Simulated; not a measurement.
# H_i in C: formation energy and charge states

An H interstitial, placed behind a C atom, on its antibonding side (H_i) in C (Fd3̄m), in a supercell of 128 atoms. The energies are PBEsol results of an electronic-structure code. Formation energies are given with chemical potentials of the pure elements. The solid line is the lowest formation energy, dotted lines continue each charge state, and the slope is the charge.

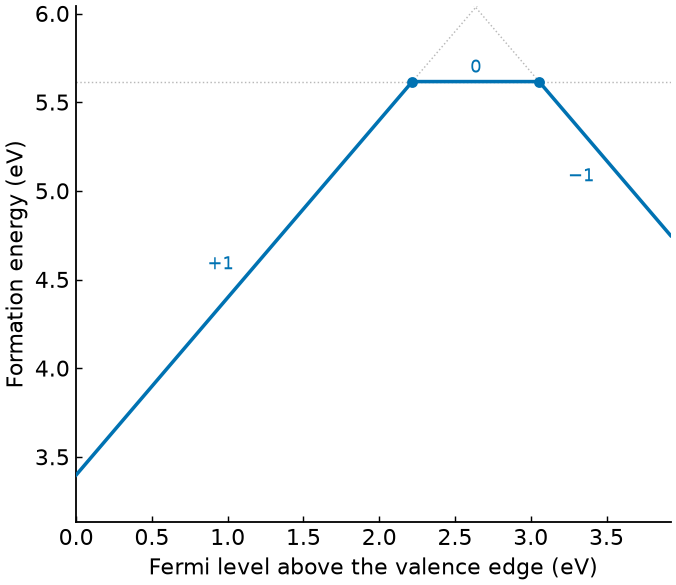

From the valence edge to the conduction edge the lowest charge state goes +1 → 0 → −1. The transition levels are ε(+1/0) = 2.22 eV and ε(0/−1) = 3.05 eV above the valence edge.

| charge state | formation energy at the valence edge (eV) | at the conduction edge (eV) |
| --- | --- | --- |
| +1 | 3.40 | 7.32 |
| 0 | 5.62 | 5.62 |
| −1 | 8.67 | 4.75 |

Charge states from +1 to −1 were run. Only this site was run; in some charge states another one may be lower. Charged states carry corrections for the periodic images and the potential's zero, of up to 0.39 eV. PBEsol gives a gap of 3.92 eV, probably less than the measured one, and it can misplace deep levels by an eV or more. H is taken from the pure element. If one of its compounds is more stable under these conditions, the defect costs more, by the same amount in every charge state.

Unless a measurement is named, the values are calculated.

Wall times in the study that this comes from, which may hold more runs than are used here, all on 4 threads of Arm Neoverse V1, shared host:

| run | level | formula | atoms | charge | k-mesh | cutoff | runs | wall time |
| --- | --- | --- | --- | --- | --- | --- | --- | --- |
| relaxation of atoms | PBEsol | HC128 | 129 | -1 | 1×1×1 | 420 eV | 1 | 2 min |
| relaxation of atoms | PBEsol, spin-polarised | HC128 | 129 | 0 | 1×1×1 | 420 eV | 1 | 3.5 min |
| relaxation of atoms | PBEsol | HC128 | 129 | +1 | 1×1×1 | 420 eV | 1 | 4.4 min |
| relaxation of atoms and bands | PBEsol | C | 2 | 0 | 4×4×4 | 420 eV | 1 | 0.61 s |
| SCF, from a saved state | PBEsol | HC128 | 129 | -1 | 2×2×2 | 420 eV | 1 | 2.5 min |
| SCF, from a saved state | PBEsol, spin-polarised | HC128 | 129 | 0 | 2×2×2 | 420 eV | 2 | 4.7 to 4.9 min each |
| SCF and fields at the nuclei, from a saved state | PBEsol, spin-polarised | HC128 | 129 | 0 | 2×2×2 | 420 eV | 1 | 3.5 min |
| SCF, from a saved state | PBEsol | HC128 | 129 | +1 | 2×2×2 | 420 eV | 1 | 2.5 min |
| SCF and bands | PBEsol | C | 2 | 0 | 8×8×8 | 420 eV | 1 | 0.64 s |
| place-levels (post-processing) | PBEsol | HC128 | 129 | 0 | – | – | 1 | 0.54 s |

Each time is that of one step. Some steps read the files of earlier runs, which need not all be listed here.
